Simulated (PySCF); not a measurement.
# Excited-state calculation of C2F3N

The run: excited-state calculation of C2F3N, SMILES [C-]#[N+]C(F)(F)F. Method and program: TDDFT B3LYP/def2-SVPD, vertical, IEF-PCM tetrahydrofuran (non-equilibrium linear response), core orbitals frozen in the response (PySCF 2.14.0).

The geometry comes from this level: PBE0-D3(BJ)/def2-SVP. It belongs to a series of runs on one base structure; here: solvent tetrahydrofuran.

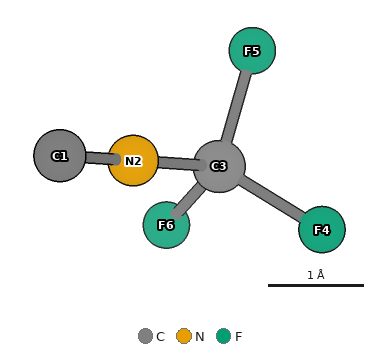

Figure 1. The structure as given in the input (ball-and-stick view, seen at a tilt; atoms are numbered from 1 in the order of the input). Bond lengths as drawn: C–F 1.32 Å and C–N 1.18 to 1.40 Å.

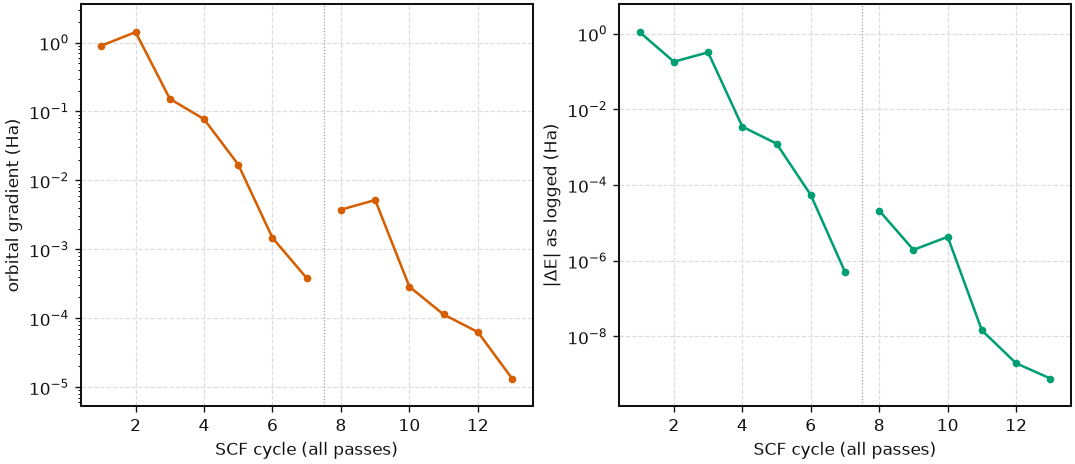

Figure 2. Convergence of the self-consistent field: orbital gradient and size of the energy change against the SCF cycle. The dotted line marks the change from a coarse to the final integration grid. The first 7 cycles use a coarse grid, the final grid takes over at cycle 8, and the field converges after 13 cycles in all.

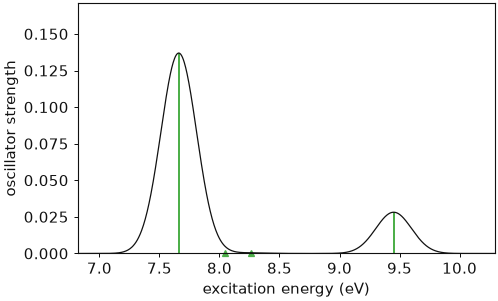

Figure 3. Computed excitations as sticks (degenerate states added up, dark ones marked on the axis), with a Gaussian envelope of 0.35 eV full width at half maximum, scaled to the tallest. Of the 6 states the lowest lies at 7.66 eV (f = 0.069); the strongest line is at 7.66 eV, or 162 nm (f = 0.137, summed over 2 states that lie within 0.004 eV).

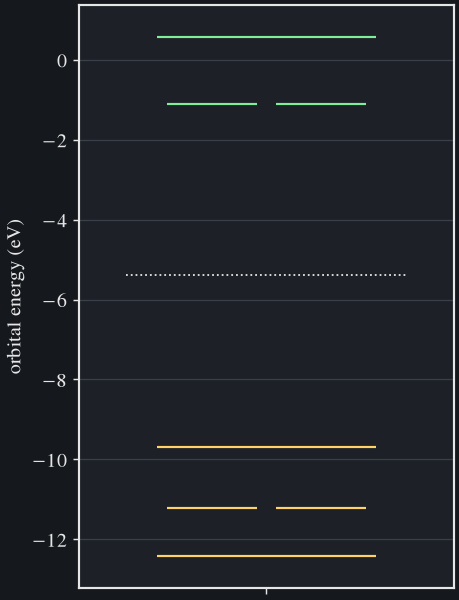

Figure 4. Orbital energies near the frontier; the dotted line parts filled from empty levels, and levels within 0.02 eV of each other stand side by side. Highest filled −9.69 eV, lowest empty −1.10 eV, 8.59 eV apart.

The input and output of the run follow.

**The input**
```
{"job": {"kind": "uv", "xc": "B3LYP", "basis": "def2-SVPD", "solvent": "tetrahydrofuran", "nstates": 6, "ntriplets": 0}, "charge": 0, "multiplicity": 1}
C      2.142285    -0.006106    -0.004199
N      0.965255     0.004679    -0.000092
C     -0.438441     0.003784    -0.004947
F     -0.889641     1.244108     0.038700
F     -0.894206    -0.656025     1.044828
F     -0.886241    -0.576925    -1.103808
```

The first line tells a small driver script what to run in PySCF; the rest is the geometry in Å.

Command:
```bash
OMP_NUM_THREADS=1 python <driver script> task.json out
```

**The program's output**
```
coarse grid: 6496 points
cycle   1  E = -429.9361240063  dE =  1.089e+00  |g| = 8.996e-01  |ddm| = 3.105e+00
cycle   2  E = -429.7561163818  dE =  1.800e-01  |g| = 1.415e+00  |ddm| = 1.794e+00
cycle   3  E = -430.0745734170  dE = -3.185e-01  |g| = 1.526e-01  |ddm| = 1.075e+00
cycle   4  E = -430.0780374657  dE = -3.464e-03  |g| = 7.730e-02  |ddm| = 1.491e-01
cycle   5  E = -430.0792705036  dE = -1.233e-03  |g| = 1.693e-02  |ddm| = 5.741e-02
cycle   6  E = -430.0793247160  dE = -5.421e-05  |g| = 1.465e-03  |ddm| = 1.378e-02
cycle   7  E = -430.0793252207  dE = -5.047e-07  |g| = 3.816e-04  |ddm| = 2.783e-03
final grid: 68224 points
cycle   8  E = -430.1334040941  dE = -2.098e-05  |g| = 3.758e-03  |ddm| = 4.024e-02
cycle   9  E = -430.1334021627  dE =  1.931e-06  |g| = 5.188e-03  |ddm| = 6.479e-03
cycle  10  E = -430.1334064218  dE = -4.259e-06  |g| = 2.867e-04  |ddm| = 3.519e-03
cycle  11  E = -430.1334064362  dE = -1.440e-08  |g| = 1.133e-04  |ddm| = 4.236e-04
cycle  12  E = -430.1334064382  dE = -1.943e-09  |g| = 6.303e-05  |ddm| = 1.183e-04
cycle  13  E = -430.1334064390  dE = -7.707e-10  |g| = 1.335e-05  |ddm| = 4.828e-05
converged SCF energy = -430.1334064390

Static polarisability (au): isotropic 38.033, principal 32.840 32.840 48.420

Singlet excitations
state   eV       nm        f      main configurations
  1   7.6589    161.9   0.06852   H->L 0.99
  2   7.6629    161.8   0.06848   H->L+1 0.99
  3   8.0428    154.2   0.00001   H-1->L 0.32, H-2->L+1 0.31, H-2->L 0.18
  4   8.2586    150.1   0.00033   H-1->L+1 0.49, H-2->L 0.49
  5   8.2599    150.1   0.00011   H-2->L+1 0.49, H-1->L 0.48
  6   9.4509    131.2   0.02821   H->L+2 0.95
```

**Key numbers**

| quantity | value |
| --- | --- |
| outcome | converged |
| total energy | −430.133406 hartree |
| HOMO | −9.69 eV |
| LUMO | −1.11 eV |
| dipole moment | 1.27 D |
| mean polarisability | 38.03 a.u. |
| lowest excitation | 7.66 eV |
| hardware | 1 CPU thread, shared host |
| wall time | 7.4 s |
| peak memory | 0.59 GiB |
